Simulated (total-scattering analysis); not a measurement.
# Disordered BeF₂: partial g(r) and coordination numbers

Disordered BeF₂ at 1430 K, in a periodic box of 72 atoms; ab initio molecular dynamics, DFT, PBE, plane waves, PAW, Nose-Hoover chain, no spin, fixed volume, run in the unnamed code. The density is 1.95 g/cm³, the mean pressure 1.2 GPa. All curves are averages over 1.1 ps. That is long enough for bond lengths and angles, too short for slow changes of the network. How it was made: a classical melt of SiO2 with the elements renamed and the cell rescaled, run at 1430 K first.

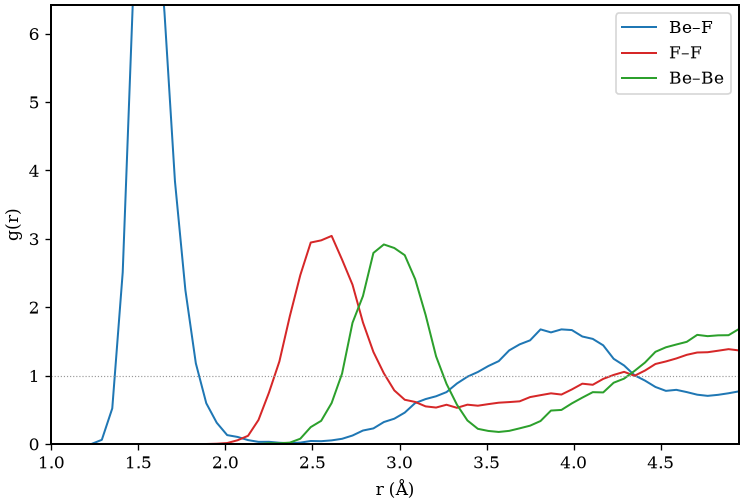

The first peak of Be–F runs out of the frame, up to g = 8.6. The Be–F curve has its first peak at 1.55 Å and its first minimum at 2.32 Å. Counting up to there gives 3.99 F atoms around each Be. Seen from F there are 2.00 Be: the same bonds, shared out over 2.00 times as many atoms. Between this shell and the next g(r) falls nearly to zero, so the count doesn't depend on the exact end. F–F and Be–Be pairs mostly aren't bonded: their first peaks are distances between second neighbours. Where g is still large at the end of a shell, the count depends much on where that end is set.

```
pair a–b  first peak (Å)  end of the first shell (Å)  g there  b around a  a around b
    Be–F            1.55                        2.32     0.02        3.99        2.00
     F–F            2.58                        3.26     0.55        7.29        7.29
   Be–Be            2.94                        3.58     0.19        4.03        4.03
```

Values given without a source come from calculations.

Measured cost: 66 min on 4 threads of Arm Neoverse V2, shared host (unnamed code, dynamics of 971 steps, PBE, BeF2, 72 atoms, k-mesh 1×1×1, cutoff 420 eV).
